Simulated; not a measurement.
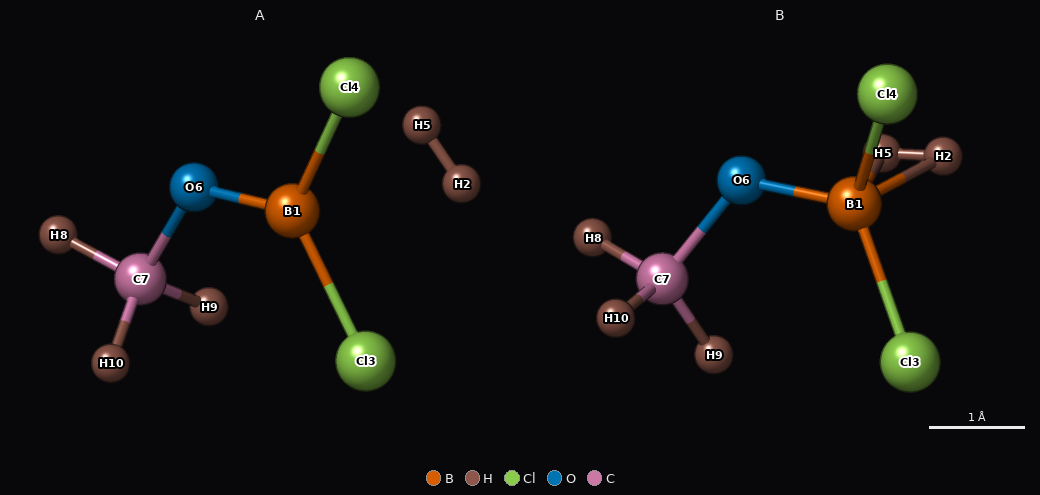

Two geometries of CH$_{5}$BCl$_{2}$O (started from a transition state, displaced along its imaginary mode), drawn at one scale. One is the start of a relaxation, the other its converged end. A ball-and-stick model, seen from a free direction.

All numbers below come from RKS PBE0-D4/def2-TZVP. Set-up: force threshold 0.005 eV/Å; at most 200 steps.

Q: Which of the two is the end point?

A: Structure A is the relaxed one. The atom that moves furthest after the best rigid fit is H2 (1.07 Å). By element the largest moves are H 1.07 Å, B 0.75 Å, O 0.60 Å, Cl 0.48 Å, C 0.07 Å. Among the contacts that change: B1–H5 1.448 → 3.135 Å, B1–H2 1.512 → 3.188 Å, B1–O6 1.413 → 1.332 Å, H2–H5 0.683 → 0.747 Å. Bonds break, among them: B1–H5 (1.45 → 3.13 Å). Among the angles between lasting bonds that change: Cl3–B1–Cl4 114.6° → 119.2°, Cl4–B1–O6 115.6° → 118.4°, O6–C7–H10 108.1° → 110.9°. Over 22 accepted moves (25 points after the start) the energy falls by 37.0 kcal/mol. The largest force component goes from 4.8 to 0.0031 eV/Å. The line search rejected the trial steps at points 12, 22, 23 of the run, counted from 0.

A run of the PBE0-D4/def2-TZVP calculation behind this (10 atoms in its input) took 94 s on 4 threads of Arm Neoverse V1. The command was `dft run in.yaml --threads 4 --pin off --events-out ev --progress --plain --max-ram 9574MiB`. The host was shared, so the time is rough. The program was a development build.
